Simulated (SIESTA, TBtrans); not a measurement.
# 4 layers of LiF(001) between Fe(100) leads (relaxed at zero bias, lead layers held): electron transport

Aim: how much does the transmission of 4 layers of LiF(001) between Fe(100) leads (relaxed at zero bias, lead layers held) hang on the level of theory, and what does each level cost? The current runs along the third cell vector; the first and last atoms are layers of the leads.

Calculated with SIESTA 5.4.2 and TBtrans 5.4.2; PBE, numerical atomic orbitals (DZP), PseudoDojo norm-conserving files converted to PSML; other levels are named step by step, in the first sound run; inputs show where later runs differ.

**1. The structure**

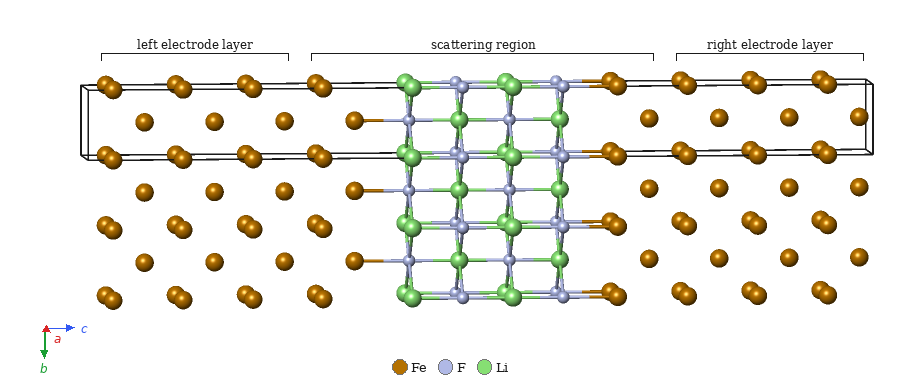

The starting structure, seen from the side, with the c axis across the page (iron orange, fluorine light blue, lithium green). 1×3×1 cells are drawn. Some periodic images of atoms are drawn too.

The cell holds 24 atoms: 16 Fe, 4 F and 4 Li. Its edges and angles: a = 2.830 Å, b = 2.830 Å, c = 31.715 Å, α = 90.0°, β = 90.0°, γ = 90.0°. Regions: left electrode layer, 6 atoms (6 Fe); scattering region, 12 atoms (4 Fe, 4 F and 4 Li); right electrode layer, 6 atoms (6 Fe). The structure's axis is c.

**2. Relaxing the channel**

Contact distances set the coupling to the leads, so they are relaxed before any transport step; the lead layers are held so that they stay copies of the electrode cell.

File RELAX.fdf:

```
SystemLabel RELAX
NumberOfAtoms 24
NumberOfSpecies 3
%block ChemicalSpeciesLabel
  1 26 Fe
  2 9 F
  3 3 Li
%endblock ChemicalSpeciesLabel
LatticeConstant 1.0 Ang
%block LatticeVectors
  2.830000 0.000000 0.000000
  0.000000 2.830000 0.000000
  0.000000 0.000000 31.715000
%endblock LatticeVectors
AtomicCoordinatesFormat Ang
%block AtomicCoordinatesAndAtomicSpecies
  0.000000 0.000000 0.707500 1
  1.415000 1.415000 2.122500 1
  0.000000 0.000000 3.537500 1
  1.415000 1.415000 4.952500 1
  0.000000 0.000000 6.367500 1
  1.415000 1.415000 7.782500 1
  0.000000 0.000000 9.197500 1
  1.415000 1.415000 10.612500 1
  1.415000 1.415000 12.812500 2
  0.000000 0.000000 12.812500 3
  0.000000 0.000000 14.842500 2
  1.415000 1.415000 14.842500 3
  1.415000 1.415000 16.872500 2
  0.000000 0.000000 16.872500 3
  0.000000 0.000000 18.902500 2
  1.415000 1.415000 18.902500 3
  0.000000 0.000000 21.102500 1
  1.415000 1.415000 22.517500 1
  0.000000 0.000000 23.932500 1
  1.415000 1.415000 25.347500 1
  0.000000 0.000000 26.762500 1
  1.415000 1.415000 28.177500 1
  0.000000 0.000000 29.592500 1
  1.415000 1.415000 31.007500 1
%endblock AtomicCoordinatesAndAtomicSpecies
%block DM.InitSpin
  1 2.50
  2 2.50
  3 2.50
  4 2.50
  5 2.50
  6 2.50
  7 2.50
  8 2.50
  17 2.50
  18 2.50
  19 2.50
  20 2.50
  21 2.50
  22 2.50
  23 2.50
  24 2.50
%endblock DM.InitSpin
XC.Functional GGA
XC.Authors PBE
PAO.BasisSize DZP
PAO.EnergyShift 0.01 Ry
PAO.SplitNorm 0.15
Mesh.Cutoff 200 Ry
ElectronicTemperature 1200 K
Spin polarized
MaxSCFIterations 100
SCF.MustConverge false
SCF.DM.Tolerance 0.001
SCF.H.Tolerance 0.01 eV
SCF.Mixer.Method Pulay
SCF.Mixer.Weight 0.1
SCF.Mixer.History 8
WriteMullikenPop 1
PAO.Polarization.NonPerturbative true
%block kgrid.MonkhorstPack
  4 0 0 0.0
  0 4 0 0.0
  0 0 1 0.0
%endblock kgrid.MonkhorstPack
Diag.ParallelOverK true
MD.TypeOfRun Broyden
MD.Steps 14
MD.MaxForceTol 0.1 eV/Ang
MD.MaxDispl 0.15 Ang
Geometry.Must.Converge false
WriteForces true
WriteMDXmol true
%block Geometry.Constraints
  atom [1 -- 6]
  atom [19 -- 24]
%endblock Geometry.Constraints
```

Run with:

```console
OMP_NUM_THREADS=1 mpirun -n 4 siesta RELAX.fdf > relax.out
```

The program printed:

```text
[set-up: chosen lines alone; mixer, timer, moment and ruler lines and repeats of a warning are left out throughout]
                           *  WELCOME TO SIESTA  *
reinit: Reading from file RELAX.fdf
reinit: System Label: RELAX
Semicore shell(s) with  8 electrons included in the valence for Fe
Semicore shell(s) with  2 electrons included in the valence for Li
%block PAO.Basis                 # Define Basis set
# WARNING: This information might be incomplete!
Fe                    5                    # Species label, number of l-shells
 n=3   0   1                         # n, l, Nzeta
   2.379
   1.000
 n=4   0   2                         # n, l, Nzeta
   6.575      4.796
   1.000      1.000
 n=3   1   1                         # n, l, Nzeta
   2.635
   1.000
 n=4   1   1                         # n, l, Nzeta
   6.575
   1.000
 n=3   2   2                         # n, l, Nzeta
   4.098      2.575
   1.000      1.000
F                     3                    # Species label, number of l-shells
 n=2   0   2                         # n, l, Nzeta
   3.215      2.050
   1.000      1.000
 n=2   1   2                         # n, l, Nzeta
   3.929      2.489
   1.000      1.000
 n=3   2   1                         # n, l, Nzeta
   3.929
   1.000
Li                    3                    # Species label, number of l-shells
 n=1   0   1                         # n, l, Nzeta
   2.447
   1.000
 n=2   0   2                         # n, l, Nzeta
   8.986      6.783
   1.000      1.000
 n=2   1   1                         # n, l, Nzeta
   8.986
   1.000
%endblock PAO.Basis
siesta: System type = bulk
initatomlists: Number of atoms, orbitals, and projectors:     24   380   372
redata: Spin configuration                          = collinear
redata: Mesh Cutoff                                 =   200.0000 Ry
redata: Max. number of SCF Iter                     =      100
Total number of electrons:   296.000000
siesta: k-grid: Number of k-points = 11
  [ 1 -- 6 ]
  [ 19 -- 24 ]
                        Begin Broyden opt. move =      0
Attempting to read DM from file... Failed...
InitMesh: MESH = 30 x 30 x 270 = 243000
InitMesh: Mesh cutoff (required, used) =   200.000   200.309 Ry
[...]
iscf     Eharris(eV)        E_KS(eV)     FreeEng(eV)     dDmax    Ef(eV) dHmax(eV)
   scf:    1   -57498.402464   -57875.154000   -57875.907305  0.514049 -2.317955 88.324665
   scf:    2    26715.708112   -30601.348948   -30602.072534  1.118174 -5.062669**********
   scf:    3   -19972.958861   -52705.354062   -52706.196450  1.086340 -3.502502696.730854
   scf:    4   -57553.855686   -57365.106438   -57365.848182  0.693677 -3.547615161.262965
   scf:    5   -57806.035222   -57969.073325   -57969.722161  0.404974 -3.998962 49.930955
   scf:    6   -57969.622932   -57984.292757   -57984.943529  0.113127 -4.276133 54.818896
   scf:    7   -57738.378413   -57962.031445   -57962.703439  0.271905 -4.850299 78.655101
   scf:    8   -58044.006090   -58014.126999   -58014.797077  0.148423 -4.955899 40.752037
   scf:    9   -58011.841068   -58015.150206   -58015.819119  0.026419 -4.959347 39.259933
   scf:   10   -58035.640116   -58029.159120   -58029.809796  0.048115 -5.022888 13.430975
   scf:   11   -58023.925458   -58029.307832   -58029.946347  0.068970 -4.979685 11.476887
   scf:   12   -58030.677534   -58030.407426   -58031.050398  0.027405 -4.964354  6.119110
[... 105 or more further cycles, with the geometry moves between them ...]
   scf:   16   -58031.389139   -58031.391351   -58032.002800  0.000499 -5.099425  0.536585
   scf:   17   -58031.321983   -58031.367996   -58031.980317  0.004631 -5.098475  1.478973
   scf:   18   -58031.370433   -58031.381340   -58031.992739  0.005161 -5.101640  0.922254
   scf:   19   -58031.397650   -58031.392438   -58032.004851  0.002520 -5.096925  0.389521
   scf:   20   -58031.397163   -58031.395585   -58032.007361  0.001408 -5.095361  0.216403
   scf:   21   -58031.395731   -58031.395937   -58032.007786  0.000962 -5.092420  0.120602
   scf:   22   -58031.394794   -58031.395677   -58032.007607  0.000750 -5.092917  0.177198
   scf:   23   -58031.392687   -58031.394936   -58032.006851  0.000349 -5.091769  0.354538
   scf:   24   -58031.395363   -58031.395865   -58032.007807  0.000393 -5.092258  0.139275
   scf:   25   -58031.395849   -58031.396033   -58032.007990  0.000482 -5.090927  0.077371
   scf:   26   -58031.396080   -58031.396132   -58032.008093  0.000358 -5.090109  0.031092
   scf:   27   -58031.396086   -58031.396120   -58032.008106  0.000127 -5.089937  0.009359
SCF Convergence by DM+H criterion
max |DM_out - DM_in|         :     0.0001268794
max |H_out - H_in|      (eV) :     0.0093587171
SCF cycle converged after 27 iterations
[...]
siesta: E_KS(eV) =           -58031.3961
[...]
Max    0.093587    constrained
[...]
outcoor: Relaxed atomic coordinates (Ang):
[...]
siesta: Final energy (eV):
siesta:  Band Struct. =  -10400.869791
siesta:       Kinetic =   27462.883691
siesta:       Hartree =   71149.960801
siesta:         Edftu =       0.000000
siesta:       Eso     =       0.000000
siesta:    Ext. field =       0.000000
siesta:         Exch. =   -8079.302170
siesta:         Corr. =    -463.006217
siesta:     Bulk bias =       0.000000
siesta:   Exch.-corr. =   -8542.308387
siesta:  Ion-electron = -171462.390320
siesta:       Ion-ion =   23360.458096
siesta:       Ekinion =       0.000000
siesta: D3 dispersion =       0.000000
siesta:         Total =  -58031.396120
siesta:         Fermi =      -5.089937
siesta: Atomic forces (eV/Ang):
siesta:      1   -0.000000   -0.000000   -0.018383
siesta:      2    0.000000    0.000000    0.047840
siesta:      3   -0.000000   -0.000000   -0.003260
siesta:      4   -0.000000    0.000000    0.033281
siesta:      5   -0.000000   -0.000000   -0.221027
siesta:      6    0.000000    0.000000   -0.186248
siesta:      7   -0.000000    0.000000    0.044860
siesta:      8   -0.000000   -0.000000   -0.091781
siesta:      9    0.000000   -0.000000   -0.001790
siesta:     10   -0.000000   -0.000000   -0.008169
siesta:     11    0.000000   -0.000000    0.012252
siesta:     12   -0.000000    0.000000    0.058865
siesta:     13    0.000000   -0.000000   -0.010967
siesta:     14   -0.000000    0.000000   -0.060282
siesta:     15   -0.000000   -0.000000    0.002542
siesta:     16    0.000000   -0.000000    0.007710
siesta:     17    0.000000    0.000000    0.093587
siesta:     18   -0.000000   -0.000000   -0.045713
siesta:     19   -0.000000    0.000000    0.186008
siesta:     20    0.000000    0.000000    0.220599
siesta:     21   -0.000000    0.000000   -0.033119
siesta:     22    0.000000   -0.000000    0.003763
siesta:     23   -0.000000    0.000000   -0.047845
siesta:     24   -0.000000   -0.000000    0.017894
siesta: ----------------------------------------
siesta:    Tot   -0.000000    0.000000    0.000618
[...]
WARNING: BASIS_ENTHALPY and BASIS_HARRIS_ENTHALPY files are deprecated. They will be removed in future releases.
[...]
Mulliken Atomic Populations:
Atom #   charge [q] valence [e]      Sz [e]  Species
     1    -0.000444   16.000444    2.200256  Fe
     2     0.000179   15.999821    2.204224  Fe
     3    -0.001764   16.001764    2.189951  Fe
     4     0.001418   15.998582    2.193967  Fe
     5    -0.008448   16.008448    2.172420  Fe
     6     0.028405   15.971595    2.370759  Fe
     7    -0.182757   16.182757    2.294858  Fe
     8     0.334515   15.665485    2.991372  Fe
     9    -0.342728    7.342728    0.022829  F
    10     0.156073    2.843927   -0.046335  Li
    11    -0.400500    7.400500    0.000398  F
    12     0.415919    2.584081    0.006337  Li
    13    -0.400501    7.400501    0.000398  F
    14     0.415918    2.584082    0.006337  Li
    15    -0.342733    7.342733    0.022828  F
    16     0.156033    2.843967   -0.046336  Li
    17     0.334689   15.665311    2.991526  Fe
    18    -0.182685   16.182685    2.294886  Fe
    19     0.028286   15.971714    2.370652  Fe
    20    -0.008622   16.008622    2.172354  Fe
    21     0.001317   15.998683    2.193997  Fe
    22    -0.001659   16.001659    2.189929  Fe
    23     0.000413   15.999587    2.204214  Fe
    24    -0.000325   16.000325    2.200236  Fe
-------------------------------------------
 Total     0.000000               37.202056
[...]
Job completed
Job completed
```

It took 4.7 min on 4 MPI ranks of Arm Neoverse V2, shared host; peak memory 1.1 GiB.

The steps of the relaxation:

| step | energy less that of the first step (eV) |
| --- | --- |
| 1 | 0.0000 |
| 2 | -0.0391 |
| 3 | -0.0656 |

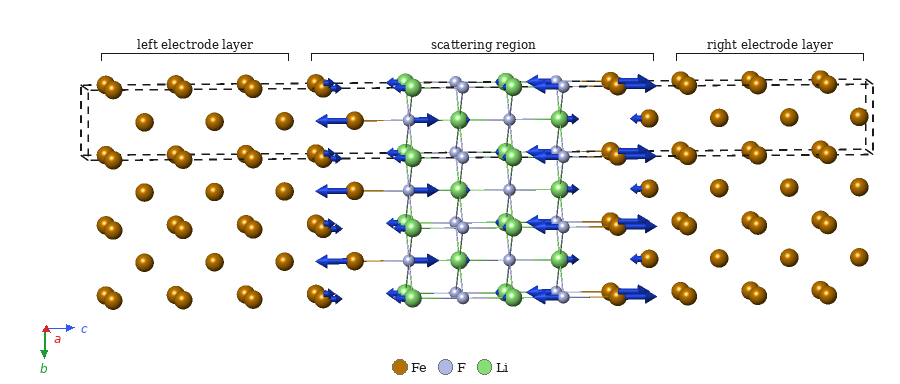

Displacements in the relaxation, exaggerated; the longest in the cell stands for 0.04 Å. 1×3×1 cells are drawn. Some periodic images of atoms are drawn too.

The atoms that moved most (Å):

| atom | dx | dy | dz | length |
| --- | --- | --- | --- | --- |
| Fe8 | 0.000 | 0.000 | -0.045 | 0.045 |
| Fe17 | 0.000 | 0.000 | 0.045 | 0.045 |
| F15 | 0.000 | 0.000 | -0.035 | 0.035 |
| F9 | 0.000 | 0.000 | 0.035 | 0.035 |
| Li16 | 0.000 | 0.000 | 0.017 | 0.017 |
| Li10 | 0.000 | 0.000 | -0.017 | 0.017 |
| Fe7 | 0.000 | 0.000 | 0.017 | 0.017 |
| Fe18 | 0.000 | 0.000 | -0.017 | 0.017 |

Final coordinates:

```xyz
24
Lattice="2.8300 0.0000 0.0000 0.0000 2.8300 0.0000 0.0000 0.0000 31.7150" Properties=species:S:1:pos:R:3 pbc="T T T"
Fe    0.0000    0.0000    0.7075
Fe    1.4150    1.4150    2.1225
Fe    0.0000    0.0000    3.5375
Fe    1.4150    1.4150    4.9525
Fe    0.0000    0.0000    6.3675
Fe    1.4150    1.4150    7.7825
Fe    0.0000    0.0000    9.2142
Fe    1.4150    1.4150   10.5679
F     1.4150    1.4150   12.8478
Li    0.0000    0.0000   12.7955
F     0.0000    0.0000   14.8435
Li    1.4150    1.4150   14.8473
F     1.4150    1.4150   16.8714
Li    0.0000    0.0000   16.8678
F     0.0000    0.0000   18.8672
Li    1.4150    1.4150   18.9195
Fe    0.0000    0.0000   21.1470
Fe    1.4150    1.4150   22.5009
Fe    0.0000    0.0000   23.9325
Fe    1.4150    1.4150   25.3475
Fe    0.0000    0.0000   26.7625
Fe    1.4150    1.4150   28.1775
Fe    0.0000    0.0000   29.5925
Fe    1.4150    1.4150   31.0075
```

This step gave:

```yaml
free_energy: -58032.0081 eV
fermi_energy: -5.090 eV
orbitals: 380
largest_force_component_on_a_free_atom: 0.09359 eV/Å
geometry_steps: 4
```

Mulliken moment by atom:

| atom | Mulliken moment (μB) |
| --- | --- |
| Fe1 | 2.20 |
| Fe2 | 2.20 |
| Fe3 | 2.19 |
| Fe4 | 2.19 |
| Fe5 | 2.17 |
| Fe6 | 2.37 |
| Fe7 | 2.29 |
| Fe8 | 2.99 |
| F9 | 0.02 |
| Li10 | -0.05 |
| F11 | 0.00 |
| Li12 | 0.01 |
| F13 | 0.00 |
| Li14 | 0.01 |
| F15 | 0.02 |
| Li16 | -0.05 |
| Fe17 | 2.99 |
| Fe18 | 2.29 |
| Fe19 | 2.37 |
| Fe20 | 2.17 |
| Fe21 | 2.19 |
| Fe22 | 2.19 |
| Fe23 | 2.20 |
| Fe24 | 2.20 |

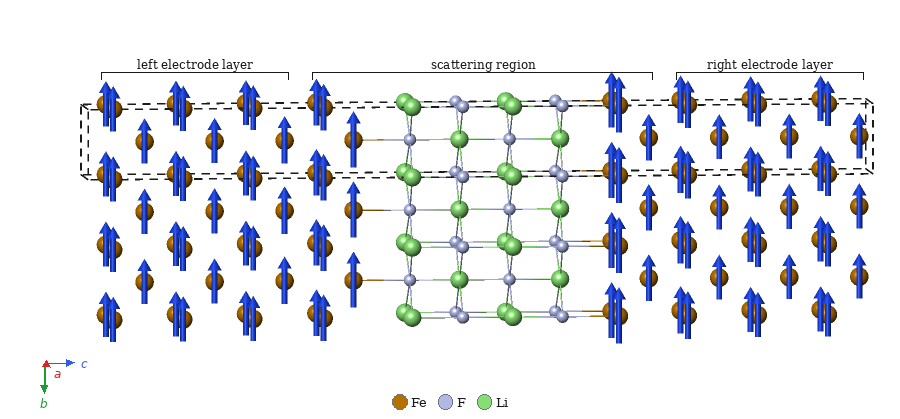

Mulliken moment as arrows, the longest 2.99 μB. Up and down stand for the sign. Arrows give size and sign along the axis of quantisation, drawn up and down the page. 1×3×1 cells are drawn. Some periodic images of atoms are drawn too.

The path lists 3 of the run's 4 geometries; the energy of the last one is missing from the table. From the first geometry to the last the energy changes by -0.0697 eV.

(Continued in part 2 of 5.)

[Logs are printed without paths, hosts, clocks, repeated set-up lines and the standing remarks that a program may print on its own settings, such as how far it seeks lower states.]

[Hosts, paths, dates, database ids (printed as entryN), source tags and the programs' standing remarks are cut or masked in the printed files.]

[The hand estimate by Mott's formula is printed only where it lies within 25 % of the full integral.]
